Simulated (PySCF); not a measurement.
NMR shielding calculation of C₅H₈O₄

The run: NMR shielding calculation of C₅H₈O₄. Method and program: GIAO HSE06/ANO-RCC-VDZP NMR shielding, non-relativistic, gas phase (PySCF 2.14.0).

The geometry comes from this level: GFN2-xTB. Figures and captions count atoms from 1; the log counts them from 0 in places.

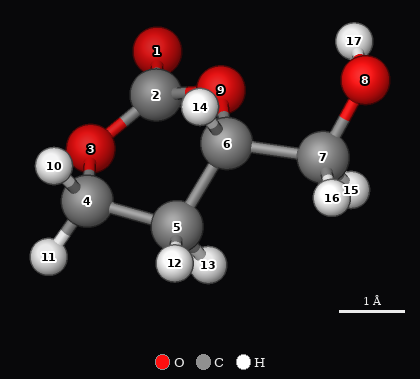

*The structure (ball-and-stick view, seen at a tilt; atoms are numbered from 1 in the order of the input).*

Bond lengths as drawn: C–C 1.52 to 1.54 Å, C–H 1.09 to 1.10 Å, C–O 1.19 to 1.43 Å and H–O 0.97 Å.

### Input file
```
{"job": {"kind": "nmr", "xc": "HSE06", "basis": "ANO-RCC-VDZP", "pop": true}, "charge": 0, "multiplicity": 1}
O     -0.300858     3.013735    -0.819198
C     -0.473314     1.920351    -0.376017
O     -1.708277     1.483555    -0.115576
C     -1.944134     0.185795     0.417659
C     -0.894382    -0.800424    -0.071350
C      0.459069    -0.224435     0.316859
C      1.645643    -0.987109    -0.292268
O      2.867514    -0.477947     0.151080
O      0.579925     1.127186    -0.146462
H     -1.934761     0.246543     1.513193
H     -2.949730    -0.083532     0.086614
H     -1.040030    -1.776985     0.385245
H     -0.954564    -0.897979    -1.157742
H      0.573685    -0.209782     1.410173
H      1.570904    -0.942266    -1.388547
H      1.607354    -2.031119     0.026371
H      2.888957     0.466443    -0.050759
```

The first line tells a small driver script what to run in PySCF; the rest is the geometry in Å.

Run on 1 CPU thread, shared host.

Command:
```bash
OMP_NUM_THREADS=1 python <driver script> task.json out
```

### Log
```
coarse grid: 14736 points
cycle   1  E = -495.6624412295  dE =  1.732e+00  |g| = 1.144e+00  |ddm| = 5.829e+00
cycle   2  E = -495.0229369520  dE =  6.395e-01  |g| = 2.143e+00  |ddm| = 2.738e+00
cycle   3  E = -495.8877757259  dE = -8.648e-01  |g| = 3.739e-01  |ddm| = 2.089e+00
cycle   4  E = -495.9143526573  dE = -2.658e-02  |g| = 1.101e-01  |ddm| = 4.210e-01
cycle   5  E = -495.9164270327  dE = -2.074e-03  |g| = 2.799e-02  |ddm| = 9.348e-02
cycle   6  E = -495.9166080738  dE = -1.810e-04  |g| = 7.737e-03  |ddm| = 3.322e-02
cycle   7  E = -495.9166198516  dE = -1.178e-05  |g| = 1.850e-03  |ddm| = 7.237e-03
cycle   8  E = -495.9166204758  dE = -6.242e-07  |g| = 6.623e-04  |ddm| = 1.950e-03
final grid: 143848 points
cycle   9  E = -495.9031740384  dE = -5.659e-05  |g| = 6.483e-03  |ddm| = 4.672e-02
cycle  10  E = -495.9031654626  dE =  8.576e-06  |g| = 9.178e-03  |ddm| = 1.329e-02
cycle  11  E = -495.9031829935  dE = -1.753e-05  |g| = 1.077e-03  |ddm| = 8.416e-03
cycle  12  E = -495.9031832335  dE = -2.400e-07  |g| = 4.130e-04  |ddm| = 1.185e-03
cycle  13  E = -495.9031832747  dE = -4.122e-08  |g| = 1.576e-04  |ddm| = 4.551e-04
cycle  14  E = -495.9031832663  dE =  8.416e-09  |g| = 3.106e-05  |ddm| = 1.650e-04
cycle  15  E = -495.9031832665  dE = -1.775e-10  |g| = 9.072e-06  |ddm| = 3.318e-05
```

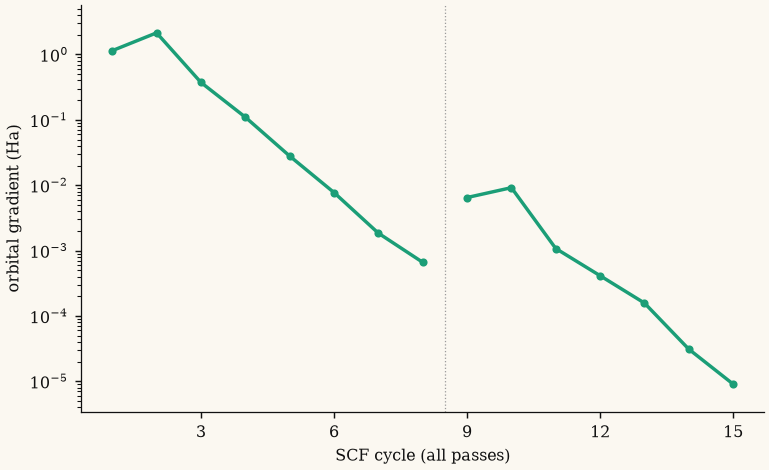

*Convergence of the self-consistent field: orbital gradient against the SCF cycle. The dotted line marks the change from a coarse to the final integration grid.*

The first 8 cycles use a coarse grid, the final grid takes over at cycle 9, and the field converges after 15 cycles in all.

```
converged SCF energy = -495.9031832665

GIAO shielding tensors (ppm)
atom      isotropic    diamagn.    paramagn.     s11        s22        s33       span
  0 O       26.048     395.723    -369.675   -110.062    -81.874    270.079    380.141
  1 C       45.796     251.656    -205.860    -44.636     72.312    109.710    154.346
  2 O      197.725     388.264    -190.539     78.632    252.272    262.271    183.639
  3 C      122.828     241.184    -118.356     97.488    111.110    159.885     62.398
  4 C      163.526     246.124     -82.599    154.620    164.773    171.185     16.565
  5 C      106.350     244.641    -138.291     88.904    106.816    123.329     34.424
  6 C      118.669     240.709    -122.040     94.826    111.367    149.815     54.989
  7 O      314.057     382.345     -68.288    289.687    314.732    337.752     48.064
  8 O      180.616     395.488    -214.873     72.257    223.766    245.824    173.567
  9 H       27.404      30.695      -3.292     23.237     26.517     32.456      9.219
 10 H       27.327      29.063      -1.735     22.557     26.808     32.617     10.060
 11 H       30.276      31.867      -1.590     26.247     28.478     36.104      9.857
 12 H       30.173      33.083      -2.910     26.067     29.330     35.121      9.055
 13 H       27.294      33.145      -5.851     25.063     25.485     31.334      6.270
 14 H       27.998      31.128      -3.130     23.281     29.041     31.671      8.389
 15 H       28.149      30.006      -1.857     23.496     29.535     31.415      7.918
 16 H       29.359      32.134      -2.775     18.927     28.679     40.470     21.543
```

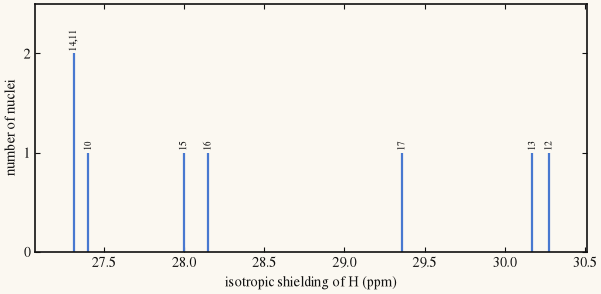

*Isotropic shieldings of the hydrogen nuclei in this fixed geometry, labelled by atom number; shielding grows to the right, so chemical shift grows to the left.*

The least shielded is H14 (27.3 ppm), the most shielded H12 (30.3 ppm).

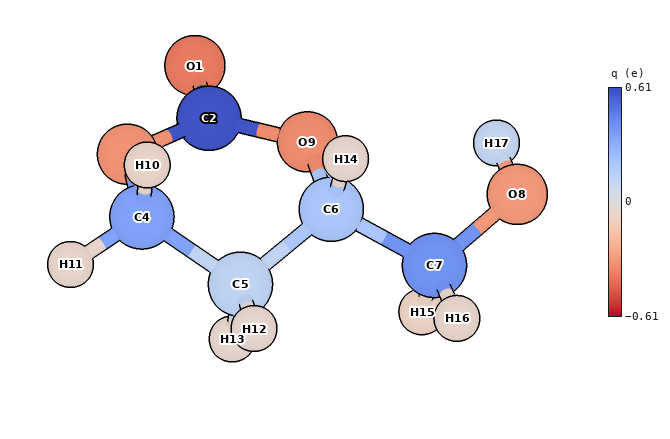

*Mulliken charges, as the colour of each atom (ball-and-stick view, seen at a tilt; atoms are numbered from 1 in the order of the input; Mulliken charges depend strongly on the basis).*

By element: O −0.39 to −0.30, C +0.12 to +0.58 and H −0.07 to +0.10 e.

### Results in brief

```json
{"quantity": "outcome", "value": "converged"}
{"quantity": "total energy", "value": "−495.903183 hartree"}
{"quantity": "HOMO", "value": "−7.80 eV"}
{"quantity": "LUMO", "value": "−0.39 eV"}
{"quantity": "dipole moment", "value": "5.49 D"}
{"quantity": "isotropic shielding, O", "value": "26.0 to 314.1 ppm"}
{"quantity": "isotropic shielding, C", "value": "45.8 to 163.5 ppm"}
{"quantity": "isotropic shielding, H", "value": "27.3 to 30.3 ppm"}
{"quantity": "wall time", "value": "2.7 min"}
{"quantity": "peak memory", "value": "0.97 GiB"}
```

### Notes

Settings chosen away from the usual ones: HSE06/ANO-RCC-VDZP.

Hardware used: one thread of Arm Neoverse V1. The machine was shared with other jobs.
